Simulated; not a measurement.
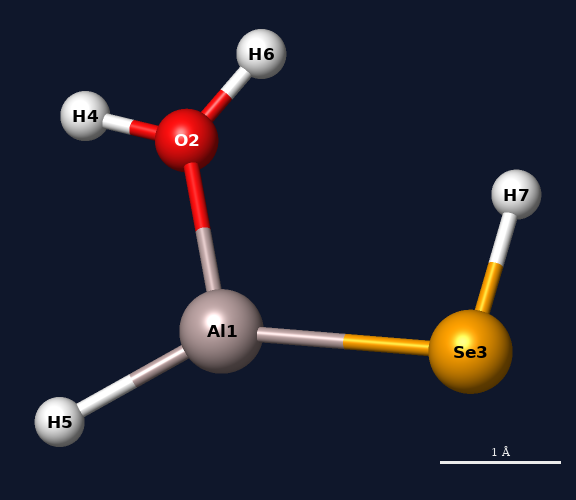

Orthographic view with a scale bar. The species has charge +1 and is a spin singlet. The computed structure is the end point of a PBE0-D4/def2-TZVP optimisation. No frequency run is at hand to confirm it as a minimum.

Reconstruct the coordinates (Å) as seen: x to the right, y up, z towards the viewer, origin at the mean of the atomic positions.

```xyz
7
AlH4OSe
Al  -0.30  -0.85   0.34
O   -0.59   0.75  -0.62
Se   1.78  -1.02   1.21
H   -1.44   0.95  -1.05
H   -1.65  -1.60   0.23
H    0.03   1.47  -0.77
H    2.17   0.30   0.66
```

Timing: the PBE0-D4/def2-TZVP run behind this (7 atoms in its input) took 23 s of wall time on 2 threads of Arm Neoverse V2. The host was shared with other jobs. The program was a development build.
